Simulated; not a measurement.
# 1T-HgF2 bilayer (AA) in a perpendicular field, part 2 of 4

Aim: how the 1T-HgF2 bilayer (AA) screens a field along its normal, and what the field does to its bands. A positive field points along +c.

Plane-wave DFT, PBEsol-D3(BJ), built-in PAW (the session's first sound run).

So far. Step 2 (Relaxing the slab): The lattice constant a goes from 2.568 to 3.616 Å.

## Step 3: Atoms held, field 0

A sawtooth potential applies the field, turning back in the middle of the vacuum. With the dipole correction the typed value is the field outside the slab. The induced dipole is small, so the SCF threshold is tight.

The cell differs from the one that the last finished run ended in (c 45.185 → 23.908 Å).

The input, input.yaml:

```yaml
crystal:
  lattice:
    - [3.6164581123, 0.0, 0.0]
    - [-1.8082290561, 3.131944597, 0.0]
    - [0.0, 0.0, 23.9082307258]
  atoms:
    - { symbol: F, position: [0.6666666667, 0.3333333333, 0.3764393988] }
    - { symbol: Hg, position: [0.0, 0.0, 0.4181286572] }
    - { symbol: F, position: [0.3333333333, 0.6666666667, 0.4590087459] }
    - { symbol: F, position: [0.6666666667, 0.3333333333, 0.5409912541] }
    - { symbol: Hg, position: [0.0, 0.0, 0.5818713428] }
    - { symbol: F, position: [0.3333333333, 0.6666666667, 0.6235606012] }
kpoints:
  mp_grid: { grid: [18, 18, 1] }
  band_path:
    path: [[0, 0, 0], [0.5, 0, 0], [0.33333333, 0.33333333, 0], [0, 0, 0]]
    npoints: 16
hamiltonian:
  xc: pbesol
  dispersion: d3bj
scf:
  occupations: { method: fermi_dirac, width: 0.02585 }
  convergence: { dr2_threshold: 1.0e-10 }
efield:
  axis: 3
  dipole_correction: true
  ramp_position: 0.97
  ramp_width: 0.06
  amplitude: 0
output:
  dos: { projected: true, e_range: [-6, 5] }
  bader: true
  write_potential: true
  write_density: true
  volumetric_format: npy
  elf: true
```

Started as:

```bash
$ dft run input.yaml --threads 4 --pin off --max-ram 6144MiB --backend cpu --events-out ev --progress --plain --runs-dir out
```

Numbers of over 12 decimals in the logs are rounded to 6 here.

What it wrote:

```text
[...]
Crystal: 6 atoms, lattice volume = 270.798 Å³
Basis set: ecut = 420 eV, 5203 PW (Γ)
Bands: 41, of which v1, the nominal top of the filled ones, is band 34 counted from 1 (33 counted from 0)
Symmetry: 6 space group operations
k-points: 37 of 324 (time reversal used)
[...]
SCF iter   1: F=—  HF=-30535.171395 eV  |F-HF|=—  |Δ(HF+E_count)|=         —  Δρ=8.74e-3  dr2=1.48e-1  ethr=1.77e-3  p=0.000 e·Å  D=1.71e-13 V/Å  ΔV_dip=-0.00 eV  dr2_dipole=1.55e-10  V_vac-E_F(+/−)=7.21/7.21 eV  ⟨swp⟩=8.7  Hψ=7135  notcnv=0  defer=1
efield: sawtooth ramp at fractional position 0.9700 (set: `efield.ramp_position`, or a place that a band, a saddle search or an elastic batch's reference lends), width 0.0600; the density the first Hamiltonian is built on has a dipole p = 0.000 e·Å; the dipole correction subtracts the counter field D = 1.71e-13 V/Å, which shifts the + side's vacuum level by -0.00 eV against the − side's; the planar-averaged density in the ramp window peaks in size at 6.5e-6 e/Å³
[...]
SCF iter   2: F=—  HF=-30535.137214 eV  |F-HF|=—  |Δ(HF+E_count)|=   3.42e-2  Δρ=3.15e-3  dr2=1.42e-2  ethr=2.17e-4  p=-0.000 e·Å  D=-3.42e-6 V/Å  ΔV_dip=0.00 eV  dr2_dipole=1.00e-10  V_vac-E_F(+/−)=7.32/7.32 eV  ⟨swp⟩=2.4  Hψ=2962  notcnv=0  defer=87
[...]
SCF iter  11: F=-30535.134589 eV  HF=-30535.134589 eV  |F-HF|=3.64e-12  |Δ(HF+E_count)|=    0.00e0  Δρ=8.01e-8  dr2=1.26e-11  ethr=1.00e-12  p=0.000 e·Å  D=7.35e-8 V/Å  ΔV_dip=-0.00 eV  dr2_dipole=3.05e-13  V_vac-E_F(+/−)=7.29/7.29 eV  ⟨swp⟩=2.8  Hψ=2671  notcnv=0
SCF 1 converged in 11 iterations: F = -30535.134589 eV  dr2 = 1.26e-11
[...]
NSCF: frozen V_eff on 49 k-points
efield: sawtooth ramp at fractional position 0.9700 (kept from the solve that this one continues, or follows in the run), width 0.0600; the density the first Hamiltonian is built on has a dipole p = 0.000 e·Å; the dipole correction subtracts the counter field D = 7.35e-8 V/Å, which shifts the + side's vacuum level by -0.00 eV against the − side's; the planar-averaged density in the ramp window peaks in size at 6.2e-6 e/Å³
[...]
SCF converged after 11 iterations
Free energy (F): -30535.134589 eV
[...]
Internal energy: -30535.134589 eV  (E = F + TS)
E sigma→0 (E₀):  -30535.134589 eV
Fermi energy:    -2.524113 eV
Dipole field:    D = -0.000001 V/Å  (p = -0.000001 e·Å, saw-weighted, corrected)
Work function:   Φ+ = 7.2899 eV   Φ− = 7.2900 eV
Levels:          The Fermi level and band energies are counted from a zero that moves with the ramp; work functions are not
[...]
--- Band table (eV; the first three rows and the last of 37) ---
  k-point 0: bands = [... 30 lower, -3.3237, -3.3237, -3.2142, -3.2142, -1.8873, -0.8722, 2.9285, 4.0468, ... 3 higher]
  k-point 1: bands = [... 30 lower, -3.3681, -3.3392, -3.2746, -3.2271, -1.7902, -0.8125, 2.9906, 4.0989, ... 3 higher]
  k-point 2: bands = [... 30 lower, -3.4862, -3.4424, -3.3802, -3.2622, -1.5165, -0.6389, 3.1675, 4.2504, ... 3 higher]
  k-point 36: bands = [... 30 lower, -4.1258, -4.1258, -3.8397, -3.8397, 1.5831, 1.8466, 5.6934, 6.5389, ... 3 higher]
--- Bader charges: 6 sites ---
  site symbol  charge [e]  shift [e]
     0      F     -0.6229     0.0014
     1     Hg      1.2428     0.0029
     2      F     -0.6199     0.0015
     3      F     -0.6199     0.0015
     4     Hg      1.2428     0.0029
     5      F     -0.6229     0.0014
  estimated error of the sums over rays = 2.9e-4 e
```

The job ended after 18 s (4 threads of Intel Xeon Platinum 8488C (Sapphire Rapids), shared host; peak memory 0.86 GiB).

The column dr2 measures how far the density is from self-consistency, as an energy; F and HF (Harris–Foulkes) agree once it is small.

Numbers from this step:

```yaml
gap_on_the_k_mesh: 1.327 eV
dipole_along_the_normal: -8.45e-7 e·Å
gap_along_the_path: 1.327 eV
smallest_direct_gap_along_the_path: 1.327 eV
ionisation_energy_upper_face: 7.980 eV
electron_affinity_upper_face: 6.653 eV
gap_the_smaller_of_path_and_mesh: 1.327 eV
```

Running mean over a fixed 2.5 Å (it still follows the layers) of the planar mean; the ramp of the sawtooth is left out. The electron's electrostatic potential energy less the Fermi level by z:

```tsv
z (Å)	electron's electrostatic potential energy less the Fermi level (eV)
3	7.29
4	7.29
5	7.29
6	7.29
7	7.18
8	4.57
9	-1.03
10	-4.76
11	-1.11
12	1.58
13	-1.57
14	-4.71
15	-0.507
16	5.00
17	7.21
18	7.29
19	7.29
20	7.29
```

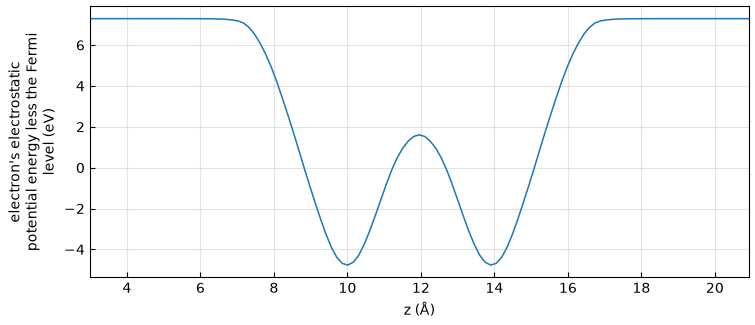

Electron's electrostatic potential energy less the Fermi level against z.

The density of states has structure finer than the step of the table below, so its rows give means over 0.5 eV, whole bins alone (the curve runs from -6 to 2.63 eV). Peaks (eV: height): -5.75: 17.6, -5.50: 19.9, -4.90: 18.3, -4.54: 18.8, -2.99: 19.9, -2.53: 20.2, -1.64: 20.3.

The density of states by energy, zero at the Fermi level of the run, which the smearing sets inside the gap; means over each step:

```tsv
energy (eV)	density of states (states/eV a cell)
-5.5	9.87
-5.0	8.14
-4.5	11.8
-4.0	5.42
-3.5	6.32
-3.0	10.9
-2.5	8.10
-2.0	0.0212
-1.5	7.29
-1.0	8.06
-0.5	0.222
0.0	0
0.5	0.0448
1.0	0.256
1.5	0.362
2.0	0.771
```

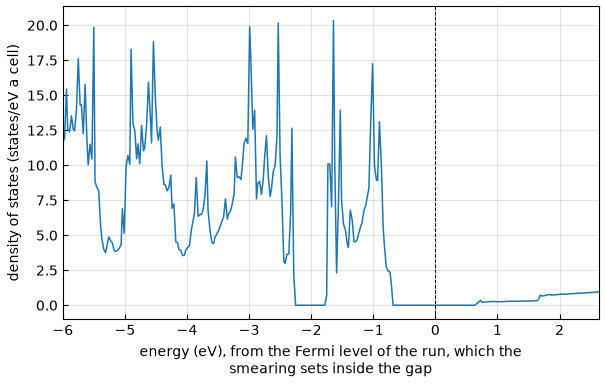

Density of states against energy.

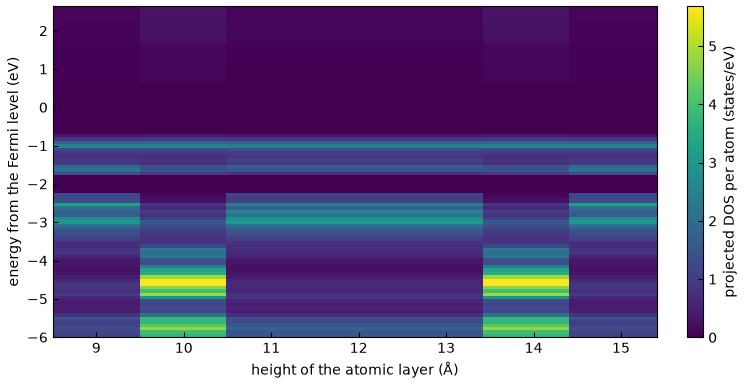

Projected DOS per atom over height of the atomic layer and energy from the Fermi level. Layers: F Hg F F Hg F from below.

The electronic bands at the labelled points (eV, zero at the Fermi level of the run, which the smearing sets inside the gap):

```tsv
point	band 31	band 32	band 33	band 34	band 35	band 36	band 37	band 38
Γ	-0.80	-0.80	-0.69	-0.69	0.64	1.65	5.45	6.57
M	-1.58	-1.56	-0.98	-0.87	3.85	4.02	7.29	7.38
K	-1.60	-1.60	-1.32	-1.32	4.11	4.37	8.22	9.06
Γ	-0.80	-0.80	-0.69	-0.69	0.64	1.65	5.45	6.57
```

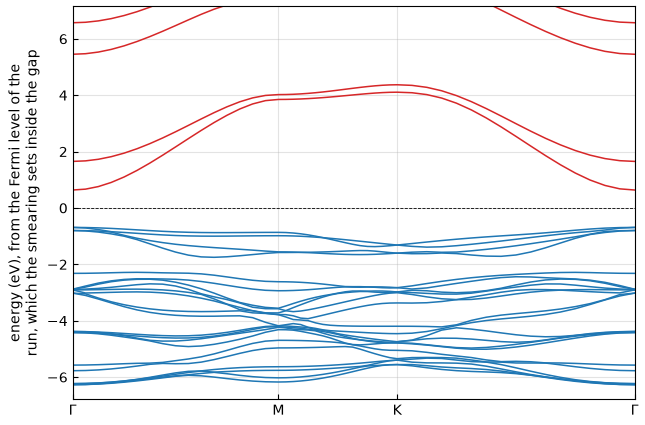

Electronic bands along the path; lines of filled and empty bands in two colours.

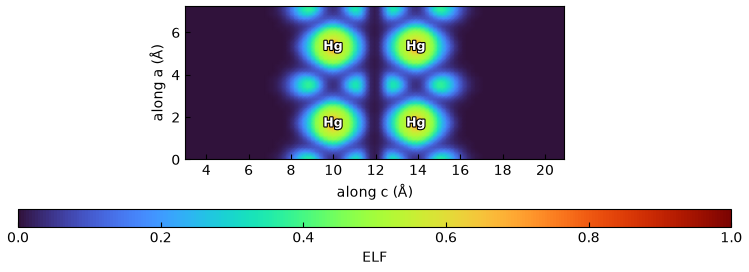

ELF in the ca plane at fractional y = 0.000, with atoms of Hg within 0.2 Å of it. It is the smooth field of the valence electrons, not physical close to the nuclei. The map starts off the cell's origin, so that atoms lie inside it. The far vacuum is left out of the map.

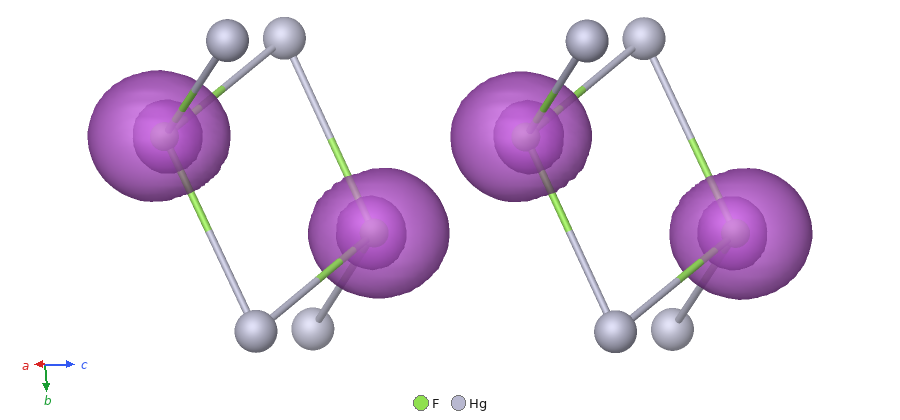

Surface of ELF = 0.76.

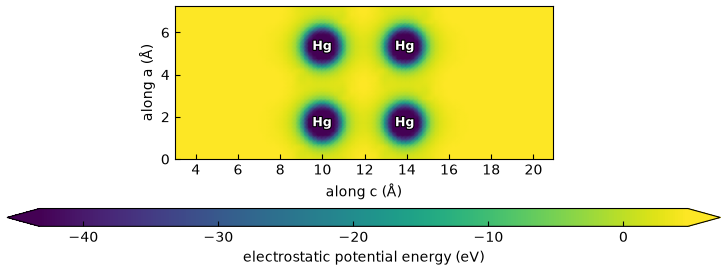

Electrostatic potential energy in the ca plane at fractional y = 0.000, with atoms of Hg within 0.2 Å of it. With pseudopotentials it is smooth inside the atoms' cores, unlike the true potential. The map starts off the cell's origin, so that atoms lie inside it. The far vacuum is left out of the map.

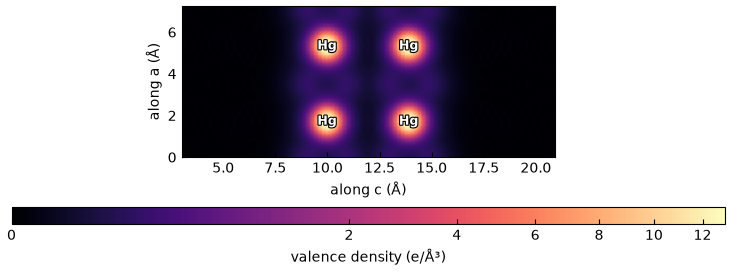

Valence density in the ca plane at fractional y = 0.000, with atoms of Hg within 0.2 Å of it. It is the smooth field of the valence electrons, not physical close to the nuclei. The map starts off the cell's origin, so that atoms lie inside it. The colour scale is stretched toward low values. The far vacuum is left out of the map.

The gap is 1.33 eV, with the valence edge 7.98 eV and the conduction edge 6.65 eV under the upper vacuum level. Spin-orbit coupling, left out in this run, matters for the bands of elements this heavy.

## Step 4: Atoms held, field 0.1 V/Å

input.yaml, as its differences from that of step 3:

```diff
@@ -28,6 +28,4 @@
   ramp_width: 0.06
-  amplitude: 0
+  amplitude: 0.1
 output:
-  dos: { projected: true, e_range: [-6, 5] }
-  bader: true
   write_potential: true
@@ -35,2 +33 @@
   volumetric_format: npy
-  elf: true
```

What it wrote:

```text
[...]
Crystal: 6 atoms, lattice volume = 270.798 Å³
Basis set: ecut = 420 eV, 5203 PW (Γ)
Bands: 41, of which v1, the nominal top of the filled ones, is band 34 counted from 1 (33 counted from 0)
Symmetry: 6 space group operations
k-points: 37 of 324 (time reversal used)
[...]
k-point 0: bands = [... 30 lower, -3.3559, -3.3559, -3.1822, -3.1822, -1.8919, -0.8683, 2.9154, 3.9993, ... 3 higher]
  k-point 1: bands = [... 30 lower, -3.4032, -3.3709, -3.2397, -3.1955, -1.7950, -0.8084, 2.9771, 4.0502, ... 3 higher]
  k-point 2: bands = [... 30 lower, -3.5342, -3.4109, -3.3945, -3.2317, -1.5218, -0.6343, 3.1532, 4.1989, ... 3 higher]
  k-point 36: bands = [... 30 lower, -4.1452, -4.1358, -3.8346, -3.8152, 1.5671, 1.8620, 5.6894, 6.5027, ... 3 higher]
[key lines of the parts left out:]
SCF converged after 13 iterations
Free energy (F): -30535.136183 eV
Fermi energy:    -2.510600 eV
Dipole field:    D = 0.021312 V/Å  (p = 0.031894 e·Å, saw-weighted, corrected)
```

Elapsed: 11 s, on 4 threads; peak memory 0.84 GiB; 43 s of CPU time.

The dipole is 0.0319 e·Å, and the gap 1.290 eV.

## Step 5: Atoms held, field -0.1 V/Å

input.yaml, as its differences from that of step 4:

```diff
@@ -28,3 +28,3 @@
   ramp_width: 0.06
-  amplitude: 0.1
+  amplitude: -0.1
 output:
```

What it wrote:

```text
[...]
Crystal: 6 atoms, lattice volume = 270.798 Å³
Basis set: ecut = 420 eV, 5203 PW (Γ)
Bands: 41, of which v1, the nominal top of the filled ones, is band 34 counted from 1 (33 counted from 0)
Symmetry: 6 space group operations
k-points: 37 of 324 (time reversal used)
[...]
k-point 0: bands = [... 30 lower, -3.3559, -3.3559, -3.1822, -3.1822, -1.8919, -0.8683, 2.9154, 3.9993, ... 3 higher]
  k-point 1: bands = [... 30 lower, -3.4032, -3.3709, -3.2397, -3.1955, -1.7950, -0.8084, 2.9771, 4.0502, ... 3 higher]
  k-point 2: bands = [... 30 lower, -3.5342, -3.4109, -3.3945, -3.2317, -1.5218, -0.6343, 3.1532, 4.1989, ... 3 higher]
  k-point 36: bands = [... 30 lower, -4.1452, -4.1358, -3.8346, -3.8152, 1.5671, 1.8620, 5.6894, 6.5027, ... 3 higher]
[key lines of the parts left out:]
SCF converged after 13 iterations
Free energy (F): -30535.136183 eV
Fermi energy:    -2.510600 eV
Dipole field:    D = -0.021312 V/Å  (p = -0.031894 e·Å, saw-weighted, corrected)
```

The job ended after 12 s (4 threads; peak memory 0.84 GiB; 45 s of CPU time).

The dipole is -0.0319 e·Å, and the gap 1.290 eV.

## Step 6: Atoms held, field 0.2 V/Å

input.yaml, as its differences from that of step 5:

```diff
@@ -28,3 +28,3 @@
   ramp_width: 0.06
-  amplitude: -0.1
+  amplitude: 0.2
 output:
```

What it wrote:

```text
[...]
Crystal: 6 atoms, lattice volume = 270.798 Å³
Basis set: ecut = 420 eV, 5203 PW (Γ)
Bands: 41, of which v1, the nominal top of the filled ones, is band 34 counted from 1 (33 counted from 0)
Symmetry: 6 space group operations
k-points: 37 of 324 (time reversal used)
[...]
k-point 0: bands = [... 30 lower, -3.4148, -3.4148, -3.1240, -3.1240, -1.9053, -0.8568, 2.8730, 3.7468, ... 3 higher]
  k-point 1: bands = [... 30 lower, -3.4637, -3.4295, -3.1797, -3.1376, -1.8089, -0.7964, 2.9337, 3.7956, ... 3 higher]
  k-point 2: bands = [... 30 lower, -3.5987, -3.4687, -3.3302, -3.1746, -1.5373, -0.6208, 3.1069, 3.9405, ... 3 higher]
  k-point 36: bands = [... 30 lower, -4.1847, -4.1714, -3.8036, -3.7705, 1.5269, 1.9003, 5.6773, 6.4495, ... 3 higher]
[key lines of the parts left out:]
SCF converged after 13 iterations
Free energy (F): -30535.140968 eV
Fermi energy:    -2.488289 eV
Dipole field:    D = 0.042639 V/Å  (p = 0.063810 e·Å, saw-weighted, corrected)
```

The job ended after 11 s (4 threads; peak memory 0.83 GiB; 43 s of CPU time).

The dipole is 0.0638 e·Å, and the gap 1.219 eV.

## Step 7: Single point, field -0.2 V/Å

input.yaml, as its differences from that of step 6:

```diff
@@ -28,3 +28,3 @@
   ramp_width: 0.06
-  amplitude: 0.2
+  amplitude: -0.2
 output:
```

What it wrote:

```text
[...]
Crystal: 6 atoms, lattice volume = 270.798 Å³
Basis set: ecut = 420 eV, 5203 PW (Γ)
Bands: 41, of which v1, the nominal top of the filled ones, is band 34 counted from 1 (33 counted from 0)
Symmetry: 6 space group operations
k-points: 37 of 324 (time reversal used)
[...]
k-point 0: bands = [... 30 lower, -3.4148, -3.4148, -3.1240, -3.1240, -1.9054, -0.8568, 2.8730, 3.7468, ... 3 higher]
  k-point 1: bands = [... 30 lower, -3.4638, -3.4295, -3.1797, -3.1376, -1.8089, -0.7964, 2.9337, 3.7956, ... 3 higher]
  k-point 2: bands = [... 30 lower, -3.5987, -3.4687, -3.3302, -3.1746, -1.5373, -0.6208, 3.1069, 3.9405, ... 3 higher]
  k-point 36: bands = [... 30 lower, -4.1847, -4.1714, -3.8036, -3.7705, 1.5269, 1.9003, 5.6773, 6.4494, ... 3 higher]
[key lines of the parts left out:]
SCF converged after 13 iterations
Free energy (F): -30535.140968 eV
Fermi energy:    -2.488289 eV
Dipole field:    D = -0.042639 V/Å  (p = -0.063810 e·Å, saw-weighted, corrected)
```

The job ended after 11 s (4 threads; peak memory 0.85 GiB).

The dipole is -0.0638 e·Å, and the gap 1.219 eV.

## Step 8: Atoms held, field 0.35 V/Å

input.yaml, as its differences from that of step 7:

```diff
@@ -28,4 +28,6 @@
   ramp_width: 0.06
-  amplitude: -0.2
+  amplitude: 0.35
 output:
+  dos: { projected: true, e_range: [-6, 5] }
+  bader: true
   write_potential: true
@@ -33 +35,2 @@
   volumetric_format: npy
+  elf: true
```

What it wrote:

```text
[...]
Crystal: 6 atoms, lattice volume = 270.798 Å³
Basis set: ecut = 420 eV, 5203 PW (Γ)
Bands: 41, of which v1, the nominal top of the filled ones, is band 34 counted from 1 (33 counted from 0)
Symmetry: 6 space group operations
k-points: 37 of 324 (time reversal used)
[...]
k-point 36: bands = [... 30 lower, -4.2611, -4.2495, -3.7322, -3.6860, 1.4453, 1.9769, 5.6441, 6.3474, ... 3 higher]
--- Bader charges: 6 sites ---
  site symbol  charge [e]  shift [e]
     0      F     -0.6316     0.0014
     1     Hg      1.2413     0.0029
     2      F     -0.6152     0.0015
     3      F     -0.6243     0.0015
     4     Hg      1.2439     0.0029
     5      F     -0.6141     0.0014
  estimated error of the sums over rays = 2.9e-4 e
[key lines of the parts left out:]
SCF converged after 13 iterations
Free energy (F): -30535.154135 eV
Fermi energy:    -2.458535 eV
Dipole field:    D = 0.074688 V/Å  (p = 0.111772 e·Å, saw-weighted, corrected)
```

Wall time 19 s (4 threads); peak memory 0.84 GiB; 75 s of CPU time.

The dipole is 0.112 e·Å, and the gap 1.088 eV.

(Continued in part 3 of 4.)

[Logs are printed without paths, hosts, clocks, repeated set-up lines and the standing remarks that a program may print on its own settings, such as how far it seeks lower states.]

[Hosts, paths, dates, database ids (printed as entryN), source tags and the programs' standing remarks are cut or masked in the printed files.]

[Maps of the electrostatic potential energy from the program leave out the sawtooth potential of an applied field or a dipole correction, so their vacuum need not be flat; planar profiles and work functions include it.]
